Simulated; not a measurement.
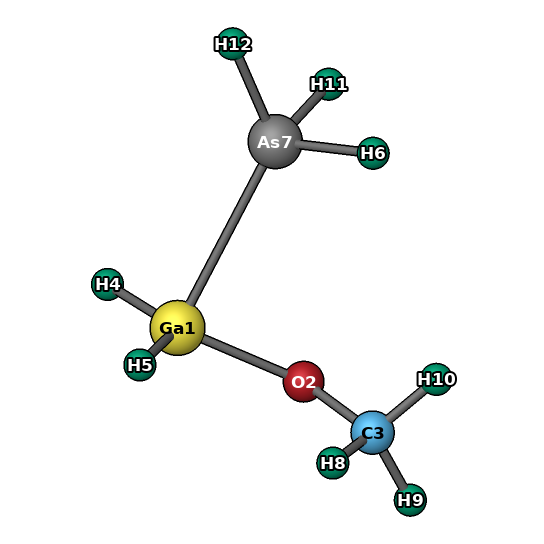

The questions are on Mulliken charges. Computed geometry: PBE0-D4/def2-TZVP optimisation. Level of theory: RKS PBE0-D4/def2-TZVP.

> Which atom carries the highest charge (most positive or least negative)?

Ga1 (0.35 e).

> And the lowest?

O2 (−0.42 e).

List the Mulliken charges.

```json
{"atom": "Ga1", "value (e)": "0.35"}
{"atom": "O2", "value (e)": "−0.42"}
{"atom": "C3", "value (e)": "−0.19"}
{"atom": "H4", "value (e)": "−0.09"}
{"atom": "H5", "value (e)": "−0.10"}
{"atom": "H6", "value (e)": "0.10"}
{"atom": "As7", "value (e)": "−0.15"}
{"atom": "H8", "value (e)": "0.10"}
{"atom": "H9", "value (e)": "0.12"}
{"atom": "H10", "value (e)": "0.09"}
{"atom": "H11", "value (e)": "0.10"}
{"atom": "H12", "value (e)": "0.09"}
```

Mulliken values depend strongly on the basis set and can even reverse the polarity of a bond.

Run time: a run of the PBE0-D4/def2-TZVP vibrational analysis behind this (12 atoms in its input) took 2.6 min (wall time) on 8 threads of Arm Neoverse V2. The host was shared with other jobs. The program was a development build.
